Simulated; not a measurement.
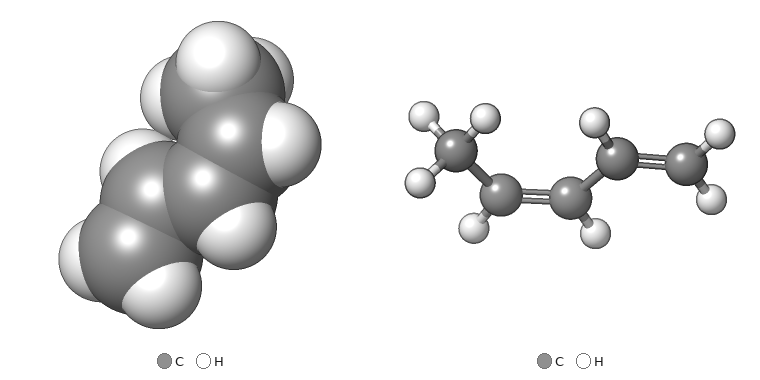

Two views of one molecule.

Computed geometry: PBE0-D4/def2-TZVP optimisation.

**Which formula does it have?**

C₅H₈, 13 atoms: 5 carbon and 8 hydrogen.

**What is its SMILES?**

C=C/C=C\C

**Count the bonded pairs by element.**

8 C–H, 4 C–C.

**Which point group does it belong to?**

Cs.

**Does it have rings?**

It has no ring.

The parts below concern this one geometry. Atoms keep their numbers from picture to picture.

### Charges

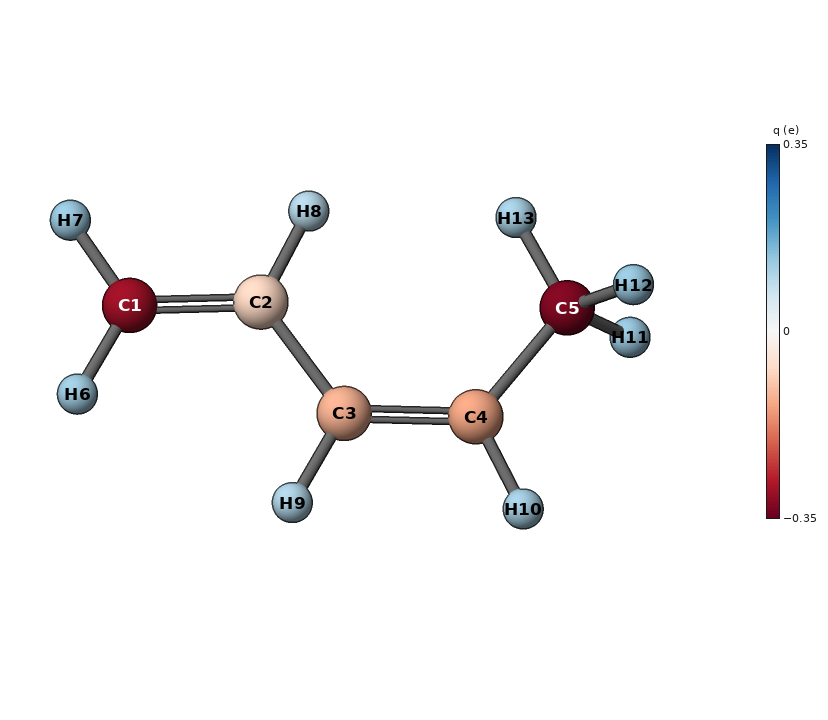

Atoms are coloured by their Mulliken charges. Level of theory: RKS PBE0-D4/def2-TZVP.

Give the Mulliken charges atom by atom.

```tsv
atom	value (e)
C1	−0.29
C2	−0.07
C3	−0.12
C4	−0.14
C5	−0.32
H6	0.12
H7	0.13
H8	0.10
H9	0.11
H10	0.12
H11	0.13
H12	0.13
H13	0.11
```

### Vibrations

Harmonic vibrations computed with RKS PBE0-D4/def2-TZVP at a stationary point of the same level.

**List the wavenumbers.**

33 modes: 119, 143, 221, 360, 388, 618, 645, 808, 905, 939, 971, 993, 1039, 1056, 1063, 1196, 1285, 1319, 1389, 1411, 1467, 1471, 1483, 1677, 1735, 3040, 3089, 3140, 3153, 3155, 3170, 3179, 3247 cm⁻¹.

### Dipole moment

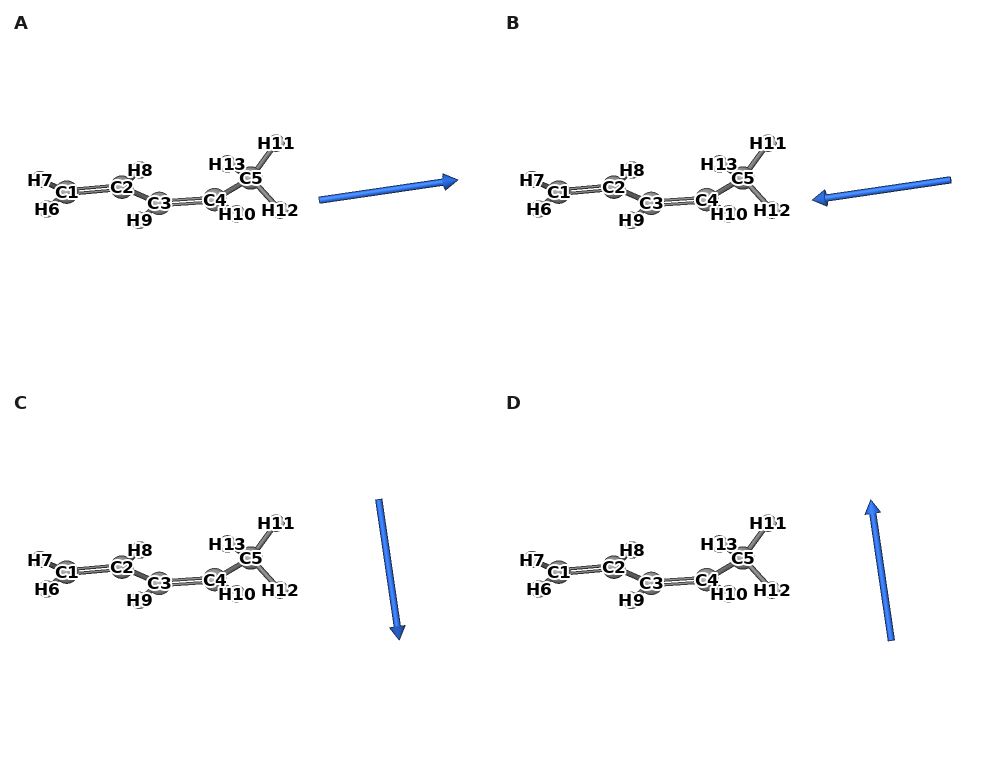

The same molecule four times, each with an arrow. Properties computed with RKS PBE-D4/def2-TZVPP.

**Which arrow points along the dipole moment, from the negative to the positive end?**

A. The dipole moment is 0.63 D; it points from the side of H6 to the side of H11, H12 (the outermost atoms at the two ends).

### Thermal motion

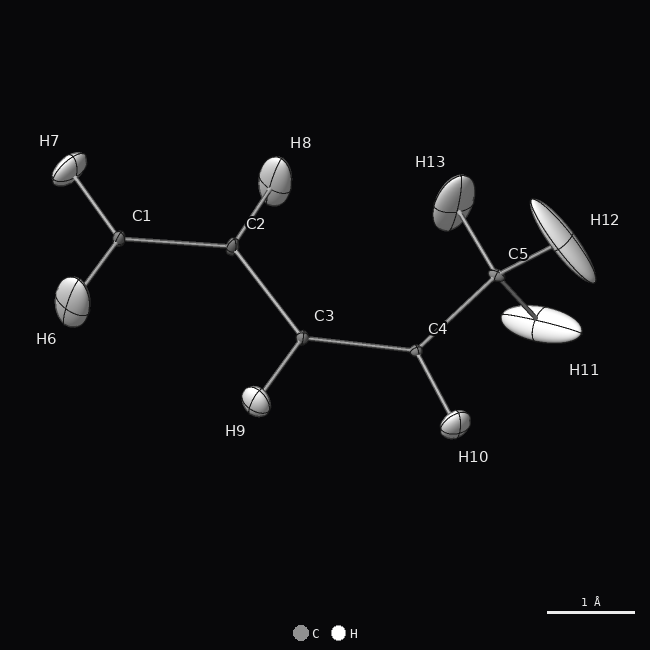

Displacement ellipsoids at the 50 % level, from the internal vibrations of the free molecule (harmonic, no overall translation or rotation; no half-axis is drawn under 0.075 Å). Vibrations computed with RKS PBE0-D4/def2-TZVP. Temperature: 298 K.

**Which atom has the largest mean-square displacement?**

H11, H12, with U_eq = 0.0629 Å².

**Does H12 move more along its bond or across it?**

Across it: the root-mean-square amplitude is 0.088 Å along the bond and up to 0.403 Å across, since bending and torsion are softer than stretching.

Give the displacement parameters, one line for each set of equivalent atoms.

```csv
atom,U_eq (Å²),rms amplitudes (Å)
C1,0.0039,"0.040, 0.049, 0.087"
C2,0.0049,"0.040, 0.048, 0.103"
C3,0.0028,"0.031, 0.054, 0.068"
C4,0.0016,"0.030, 0.040, 0.048"
C5,0.0026,"0.032, 0.047, 0.066"
H6,0.0405,"0.083, 0.152, 0.302"
H7,0.0202,"0.079, 0.159, 0.171"
H8,0.0399,"0.081, 0.136, 0.308"
H9,0.0148,"0.085, 0.123, 0.149"
H10,0.0152,"0.080, 0.120, 0.157"
"H11, H12",0.0625,"0.087, 0.138, 0.401"
H13,0.0551,"0.084, 0.156, 0.366"
```

Mulliken values depend strongly on the basis set and can even reverse the polarity of a bond.

Cost: 3 timed runs behind this (inputs of 13 atoms) needed 1.1 s to 2.2 min of wall time each, on 4 threads of Arm Neoverse V2. Of these: PBE-D4/def2-TZVPP single point, 2.2 s; PBE0-D4/def2-TZVP vibrational analysis, 2.2 min. Launch command: `dft run in.yaml --threads 4 --pin off --events-out ev --progress --plain --max-ram 10444MiB`. The times give a sense of scale, and aren't a controlled comparison. The hosts were shared with other jobs. The program was a development build.
